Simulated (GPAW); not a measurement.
## Core-hole calculation of the N K edge in wurtzite (GaN)₁₋ₓ(AlN)ₓ at x = 0.25

Aim: the N K edge in wurtzite (GaN)₁₋ₓ(AlN)ₓ at x = 0.25, one member of a composition series.

Main program and level: GPAW 26.7.0; X-ray absorption from dipole matrix elements to empty bands, plane-wave PAW revPBE.

## 1. The starting structure

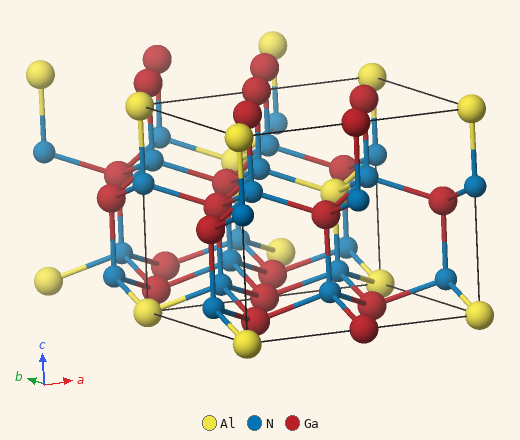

The starting structure, seen from a free direction (aluminium yellow, nitrogen blue, gallium red). 1×2×1 cells are drawn. Some periodic images of atoms are drawn too.

The cell holds 16 atoms: 2 Al, 8 N and 6 Ga. Cell: a = 6.340 Å, b = 5.490 Å, c = 5.134 Å, α = 90.0°, β = 90.0°, γ = 90.0°. 16-atom wurtzite cell, 2 of 8 Ga sites taken by Al at random, lattice constants typed for the ends and interpolated (Vegard).

Structure file:

```cif
data_structure
_symmetry_space_group_name_H-M 'P 1'
_symmetry_Int_Tables_number 1
_cell_length_a 6.3395
_cell_length_b 5.4902
_cell_length_c 5.1342
_cell_angle_alpha 90.000
_cell_angle_beta 90.000
_cell_angle_gamma 90.000
_cell_volume 178.70
loop_
_atom_site_label
_atom_site_type_symbol
_atom_site_fract_x
_atom_site_fract_y
_atom_site_fract_z
_atom_site_occupancy
Al1 Al 0.99870 0.99904 0.99688 1
N2 N 0.00111 0.33306 0.12112 1
Ga3 Ga 0.00061 0.33119 0.50041 1
N4 N 0.00176 0.99895 0.62101 1
Ga5 Ga 0.24939 0.50109 0.99665 1
N6 N 0.24719 0.83264 0.12369 1
Ga7 Ga 0.24723 0.83538 0.49954 1
N8 N 0.25425 0.49818 0.62262 1
Ga9 Ga 0.50087 0.99810 0.00074 1
N10 N 0.50170 0.33130 0.12853 1
Ga11 Ga 0.50029 0.33983 0.50169 1
N12 N 0.49936 0.99952 0.62306 1
Ga13 Ga 0.75067 0.50095 0.00168 1
N14 N 0.74984 0.83134 0.11944 1
Al15 Al 0.74987 0.83437 0.49652 1
N16 N 0.75130 0.49724 0.62541 1
```

## 2. Relaxation

Bond lengths around the absorber set the edge shape, so the atoms are relaxed before any spectrum.

The input, relax.py:

```python
import numpy as np
from ase import Atoms
from ase.parallel import parprint, paropen
from gpaw import GPAW, PW, FermiDirac, Mixer, MixerDif, setup_paths
from ase.optimize import BFGS

atoms = Atoms('AlNGaNGaNGaNGaNGaNGaNAlN',
    cell=[[6.3395, 0, 0],
     [0, 5.490168, 0],
     [0, 0, 5.13425]],
    scaled_positions=[[0.998704, 0.999035, 0.996877],
     [0.001113, 0.33306, 0.121121],
     [0.000614, 0.331185, 0.500411],
     [0.001756, 0.99895, 0.621008],
     [0.249394, 0.501092, 0.996653],
     [0.247189, 0.832644, 0.123692],
     [0.247227, 0.835382, 0.499535],
     [0.254246, 0.498185, 0.622619],
     [0.500868, 0.998101, 0.00074],
     [0.501703, 0.331303, 0.128531],
     [0.500293, 0.339828, 0.501694],
     [0.499357, 0.999522, 0.623058],
     [0.750671, 0.500951, 0.001679],
     [0.749839, 0.831339, 0.119441],
     [0.749868, 0.834366, 0.496523],
     [0.751302, 0.497241, 0.625414]],
    pbc=True)
atoms.calc = GPAW(legacy_gpaw=True, mode=PW(500, force_complex_dtype=True), xc='revPBE', setups={},
    kpts={'size': (3, 3, 3), 'gamma': True}, occupations=FermiDirac(0.08),
    charge=0, mixer=Mixer(0.1, 5, 50), maxiter=150,
    convergence={'density': 0.0001, 'eigenstates': 1e-6}, txt='relax.txt')
steps = []
opt = BFGS(atoms, logfile='-')
opt.attach(lambda: steps.append([atoms.get_potential_energy(), float(np.linalg.norm(atoms.get_forces(), axis=1).max())]))
done = opt.run(fmax=0.05, steps=30)
out = dict(done=bool(done), steps=steps, frac=atoms.get_scaled_positions().tolist())
import json
with paropen('out.json', 'w') as f:
    json.dump(out, f)
```

Command:

```sh
$ OMP_NUM_THREADS=1 mpirun -n 4 gpaw python relax.py
```

Numbers of over 12 decimals in the logs are rounded to 6 here.

Log:

```text
Input parameters:
  convergence: {density: 0.0001,
                eigenstates: 1e-06}
  kpts: {gamma: True,
         size: (3, 3, 3)}
  maxiter: 150
  mixer: {backend: pulay,
          beta: 0.1,
          method: separate,
          nmaxold: 5,
          weight: 50}
  mode: {ecut: 500.0,
         force_complex_dtype: True,
         name: pw}
  occupations: {fixmagmom: False,
                name: fermi-dirac,
[...]
15 N    -0.03908    0.00590   -0.01526
Step     Time          Energy          fmax
BFGS:    0 00:30:06      -91.451592        2.190778
BFGS:    1 00:30:19      -91.734258        1.390168
BFGS:    2 00:30:31      -91.939707        0.519543
BFGS:    3 00:30:40      -91.957954        0.370079
BFGS:    4 00:30:50      -91.973776        0.125109
BFGS:    5 00:30:57      -91.975020        0.094565
BFGS:    6 00:31:04      -91.976366        0.061420
BFGS:    7 00:31:11      -91.976849        0.049369
[key lines of the parts left out:]
Converged after 6 iterations.
Dipole moment: (4.710672, 9.377760, -6.121151) |e|*Ang
Free energy:    -91.976849
Fermi level: 7.74740
```

Wall time 88 s (4 MPI ranks of Arm Neoverse V2, shared host); peak memory 0.28 GiB.

In 7 steps the energy fell by 525 meV (energies extrapolated to zero smearing) and the largest force to 0.049 eV/Å. Atom 14 (N; the text counts from 1, the script from 0) is among those that moved most, by 0.10 Å.

## 3. Ground state of the crystal

The ground state comes first: it tells whether the system has a gap, which decides how the excited electron is treated.

The input, scf.py:

```python
import numpy as np
from ase import Atoms
from ase.parallel import parprint, paropen
from gpaw import GPAW, PW, FermiDirac, Mixer, MixerDif, setup_paths
from gpaw.test import gen
setup_paths.insert(0, '.')
gen('N', name='nch1s', xcname='revPBE', corehole=(1, 0, 0), write_xml=True)
from gpaw.mpi import world
world.barrier()

atoms = Atoms('AlNGaNGaNGaNGaNGaNGaNAlN',
    cell=[[6.3395, 0, 0],
     [0, 5.490168, 0],
     [0, 0, 5.13425]],
    scaled_positions=[[0.9970426, 0.9980468, 0.9990147],
     [0.9995041, 0.3194414, 0.1175633],
     [0.9982215, 0.3295072, 0.4999104],
     [0.9909323, 0.9944504, 0.6328615],
     [0.2479322, 0.4995806, 0.0013757],
     [0.2407693, 0.8396046, 0.1167453],
     [0.2475396, 0.8362227, 0.4999031],
     [0.2498367, 0.4990003, 0.6202574],
     [0.5021554, 0.9966964, 0.0003457],
     [0.50155, 0.3339363, 0.1203726],
     [0.5035267, 0.3333885, 0.5017997],
     [0.5088056, 0.9931651, 0.6173921],
     [0.7532398, 0.503337, 0.0004306],
     [0.7588318, 0.8382641, 0.1334907],
     [0.752468, 0.8345125, 0.4995022],
     [0.7521115, 0.5131049, 0.6184063]],
    pbc=True)
atoms.calc = calc = GPAW(legacy_gpaw=True, mode=PW(500, force_complex_dtype=True), xc='revPBE', setups={1: 'nch1s'},
    kpts={'size': (4, 4, 4), 'gamma': True}, occupations=FermiDirac(0.05),
    charge=0, mixer=Mixer(0.1, 5, 50), maxiter=150,
    convergence={'density': 0.0001, 'eigenstates': 1e-6}, txt='scf.txt')
energy = atoms.get_potential_energy() + calc.get_reference_energy()
ef = calc.get_fermi_level()
out = dict(energy=energy, fermi=ef, forces=atoms.get_forces().tolist())
parprint(f'all-electron energy {energy:.4f} eV, Fermi level {ef:.4f} eV')
ev = np.array([[calc.get_eigenvalues(k, s) for k in range(len(calc.get_ibz_k_points()))] for s in range(calc.get_number_of_spins())])
out['homo'], out['lumo'], out['counts'] = ev[ev < ef].max(), ev[ev > ef].min(), sorted(set((ev < ef).sum((0, 2)).tolist()))
out['filled'] = (ev[:, 0] < ef).sum(1).tolist()
import json
with paropen('out.json', 'w') as f:
    json.dump(out, f)
```

Command:

```sh
$ OMP_NUM_THREADS=1 mpirun -n 4 gpaw python scf.py
```

Log:

```text
Input parameters:
  convergence: {density: 0.0001,
                eigenstates: 1e-06}
  kpts: {gamma: True,
         size: (4, 4, 4)}
  maxiter: 150
  mixer: {backend: pulay,
          beta: 0.1,
          method: separate,
          nmaxold: 5,
          weight: 50}
  mode: {ecut: 500.0,
         force_complex_dtype: True,
         name: pw}
  occupations: {fixmagmom: False,
                name: fermi-dirac,
                width: 0.05}
  setups: {1: nch1s}
  xc: revPBE

Initialize ...

[... PAW data sets ...]

Reference energy: -342410.635265  # eV

Spin-paired calculation

[... convergence settings ...]
Symmetries present (total): 1
  [... symmetry matrices ...]

64 k-points: 4 x 4 x 4 Monkhorst-Pack grid + [1/8,1/8,1/8]
36 k-points in the irreducible part of the Brillouin zone
       k-points in crystal coordinates                weights
   0:     0.00000000    0.00000000    0.00000000          1/64
   1:     0.00000000    0.00000000    0.25000000          2/64
   2:     0.00000000    0.00000000    0.50000000          1/64
   3:     0.00000000    0.25000000   -0.25000000          2/64
   4:     0.00000000    0.25000000    0.00000000          2/64
   5:     0.00000000    0.25000000    0.25000000          2/64
   6:     0.00000000    0.25000000    0.50000000          2/64
   7:     0.00000000    0.50000000    0.00000000          1/64
   8:     0.00000000    0.50000000    0.25000000          2/64
   9:     0.00000000    0.50000000    0.50000000          1/64
          ...
  35:     0.50000000    0.50000000    0.50000000          1/64

Wave functions: Plane wave expansion
  Cutoff energy: 500.000 eV
  Number of coefficients (min, max): 4506, 4560
  Pulay-stress correction: 0.000000 eV/Ang^3 (de/decut=0.000000)
  Using FFTW library
  Wavefunction extrapolation:
    Improved wavefunction reuse through dual PAW basis

Occupation numbers: Fermi-Dirac:
  width: 0.0500  # eV

Eigensolver
   Davidson(niter=2)

Densities:
  Coarse grid: 35*30*27 grid
  Fine grid: 70*60*54 grid
  Total Charge: 0.000000

Density mixing:
  Method: separate
  Backend: pulay
  Linear mixing parameter: 0.1
  old densities: 5
  Width of damping distribution: 1.1
  Damping of long wavelength oscillations: 50

[... Hamiltonian set-up ...]
Number of atoms: 16
Number of atomic orbitals: 64
Number of bands in calculation: 43
Number of valence electrons: 64
Bands to converge: occupied

... initialized

Initializing position-dependent things.

Density initialized from atomic densities
Creating initial wave functions:
  43 bands from LCAO basis set

    .---------------Al
   /|               |
  / |       N       N
 *  |  Ga       Al  |
 |  | N        N    |
 |  |     Ga      Ga|
 |  .--N----Ga--N---.
 | /  Ga  N    Ga N/
 |/               /
 *---------------*

Atomic positions and initial magnetic moments

Positions:
   0 Al     6.320752    5.479445    5.129191    ( 0.0000,  0.0000,  0.0000)
   1 N      6.336356    1.753787    0.603599    ( 0.0000,  0.0000,  0.0000)
   2 Ga     6.328225    1.809050    2.566665    ( 0.0000,  0.0000,  0.0000)
   3 N      6.282015    5.459700    3.249269    ( 0.0000,  0.0000,  0.0000)
   4 Ga     1.571766    2.742781    0.007063    ( 0.0000,  0.0000,  0.0000)
   5 N      1.526357    4.609570    0.599400    ( 0.0000,  0.0000,  0.0000)
   6 Ga     1.569277    4.591003    2.566627    ( 0.0000,  0.0000,  0.0000)
[...]
13 N      4.810614    4.602211    0.685375    ( 0.0000,  0.0000,  0.0000)
  14 Al     4.770271    4.581614    2.564569    ( 0.0000,  0.0000,  0.0000)
  15 N      4.768011    2.817032    3.175053    ( 0.0000,  0.0000,  0.0000)

Unit cell:
           periodic     x           y           z      points  spacing
  1. axis:    yes    6.339500    0.000000    0.000000    35     0.1811
  2. axis:    yes    0.000000    5.490168    0.000000    30     0.1830
  3. axis:    yes    0.000000    0.000000    5.134250    27     0.1902

  Lengths:   6.339500   5.490168   5.134250
  Angles:   90.000000  90.000000  90.000000

Effective grid spacing dv^(1/3) = 0.1847

iter:   1  -105.660073
iter:   2   -98.932886   -0.97  -0.56
iter:   3   -91.847398   -0.26  -0.67
iter:   4   -92.092425   -1.21  -1.12
iter:   5   -92.010454   -2.11  -1.40
iter:   6   -92.002933   -2.94  -2.18
iter:   7   -91.999919c  -3.63  -2.41
iter:   8   -92.003991c  -3.30  -2.67
iter:   9   -92.000116c  -3.41  -2.52
iter:  10   -91.999840c  -5.19  -2.95
iter:  11   -92.000031c  -4.56  -3.20
iter:  12   -91.999872c  -4.54  -3.15
iter:  13   -91.999821c  -5.52  -3.44
iter:  14   -91.999821c  -7.10c -4.02c

Converged after 14 iterations.

Dipole moment: (4.710556, 9.379097, -6.124047) |e|*Ang

Energy contributions relative to reference atoms: (reference = -342410.635265)

Kinetic:       +213.296542
Potential:     -179.195038
External:        +0.000000
XC:            -125.931081
Entropy (-ST):   -0.000000
Local:           -0.170244
SIC:             +0.000000
--------------------------
Free energy:    -91.999821
Extrapolated:   -91.999821

Showing only first 2 kpts
 Kpt  Band  Eigenvalues  Occupancy
  0    30      6.43883    2.00000
  0    31      6.48739    2.00000
  0    32      8.92603    0.00000
  0    33     11.17217    0.00000

  1    30      6.28322    2.00000
  1    31      6.32601    2.00000
  1    32     10.00434    0.00000
  1    33     11.09322    0.00000

Fermi level: 7.68589

Gap: 2.439 eV
Transition (v -> c):
  (s=0, k=0, n=31, [0.00, 0.00, 0.00]) -> (s=0, k=0, n=32, [0.00, 0.00, 0.00])
No difference between direct/indirect transitions

Forces in eV/Ang:
  0 Al    0.03248    0.01020    0.03388
  1 N     0.00827    0.01271    0.00191
  2 Ga   -0.01160   -0.00869   -0.00623
  3 N     0.00130   -0.00012    0.01989
  4 Ga   -0.00611   -0.00933   -0.01168
  5 N     0.02957   -0.02183   -0.00775
  6 Ga    0.01766   -0.02599    0.00266
[...]
13 N     0.00536    0.01644    0.01620
 14 Al   -0.00782   -0.00139    0.03398
 15 N    -0.03947    0.00121   -0.01351
Scalar-relativistic atomic revPBE calculation for N (Nitrogen, Z=7)
Core hole in 1s state (1s occupation: 2.0)
300 radial gridpoints.
|------------------------------------------------|
|------------------------------------------------|
[... the atom generator's iteration count ...]

Energy contributions:
-------------------------
Kinetic:      +54.393663
XC:            -6.623569
Potential:   -102.275984
-------------------------
Total:        -54.505890

state      eigenvalue         ekin         rmax
-----------------------------------------------
1s^2.0 :   -14.147846    22.099152        0.148
2s^2.0 :    -0.684237     2.373080        1.014
2p^3.0 :    -0.258521     1.816400        0.978
-----------------------------------------------
(units: Bohr and Hartree)

Generating PAW setup
Kinetic energy of the core from tauc = 44.225605
Cutoffs:
rc(s)=1.140
rc(p)=1.000
rc(d)=1.090
rc(vbar)=1.120
rc(comp)=1.090
rc(nct)=1.140

Kinetic energy of the core states: 44.198304
Charge: 0.0
Core electrons: 2.0
Valence electrons: 5.0
Pseudo-core charge: 0.012363
Shape function alpha=8.417
Pseudo-electron charge 5.022049
state    eigenvalue         norm
--------------------------------
2s(2) :    -0.684237     1.073730
*s    :     0.315763
2p(3) :    -0.258521     0.954075
*p    :     0.741479
*d    :     0.000000
--------------------------------

Diagonalizing with gridspacing h=0.050

state   all-electron     PAW
-------------------------------
2s:      -0.684237    -0.685307
2p:      -0.258521    -0.260598
*d:                    0.046022
*f:                    0.074724
-------------------------------
all-electron energy -342502.6351 eV, Fermi level 7.6859 eV
```

The job ended after 38 s (4 MPI ranks; peak memory 0.31 GiB; 2.5 min of CPU time).

The mesh shows a gap of 2.44 eV. The excited electron is kept all the same, so that all members of the series, with or without a gap, are treated alike.

## 4. Reference energy of the cell

The photon energy needs a difference of total energies, so the cell and mesh of the coming hole run are first run without a hole.

Edit scf.py of step 3 so:

```diff
@@ -32,3 +32,3 @@
 atoms.calc = calc = GPAW(legacy_gpaw=True, mode=PW(500, force_complex_dtype=True), xc='revPBE', setups={1: 'nch1s'},
-    kpts={'size': (4, 4, 4), 'gamma': True}, occupations=FermiDirac(0.05),
+    kpts={'size': (3, 3, 3), 'gamma': True}, occupations=FermiDirac(0.02),
     charge=0, mixer=Mixer(0.1, 5, 50), maxiter=150,
```

Log:

```text
Input parameters:
  convergence: {density: 0.0001,
                eigenstates: 1e-06}
  kpts: {gamma: True,
         size: (3, 3, 3)}
  maxiter: 150
  mixer: {backend: pulay,
          beta: 0.1,
          method: separate,
          nmaxold: 5,
          weight: 50}
  mode: {ecut: 500.0,
         force_complex_dtype: True,
         name: pw}
  occupations: {fixmagmom: False,
                name: fermi-dirac,
[...]
2s(2) :    -0.684237     1.073730
*s    :     0.315763
2p(3) :    -0.258521     0.954075
*p    :     0.741479
*d    :     0.000000
--------------------------------

Diagonalizing with gridspacing h=0.050

state   all-electron     PAW
-------------------------------
2s:      -0.684237    -0.685307
2p:      -0.258521    -0.260598
*d:                    0.046022
*f:                    0.074724
-------------------------------
all-electron energy -342502.6120 eV, Fermi level 7.0722 eV
[key lines of the parts left out:]
Converged after 17 iterations.
Dipole moment: (4.709724, 9.377675, -6.120405) |e|*Ang
Free energy:    -91.976743
Fermi level: 7.07219
```

Run time: 22 s. Hardware: 4 MPI ranks; peak memory 0.27 GiB.

Reference energy: -342502.612 eV with the cores included.

(Continued in part 2 of 2.)

[Banner, clock and machine lines of the logs are left out without a mark of their own.]

[Logs are printed without paths, hosts, clocks, repeated set-up lines and the standing remarks that a program may print on its own settings, such as how far it seeks lower states.]

[Hosts, paths, dates, database ids (printed as entryN), source tags and the programs' standing remarks are cut or masked in the printed files.]

[Lists of maxima count a maximum above −3 eV only where it reaches 4 % of the highest in the window and stands out from its surroundings by 2 % of it (1.5 % where it reaches 55 %); shoulders and weaker maxima are passed over, and of the rest the first, up to two pre-edge ones and the few strongest are named.]
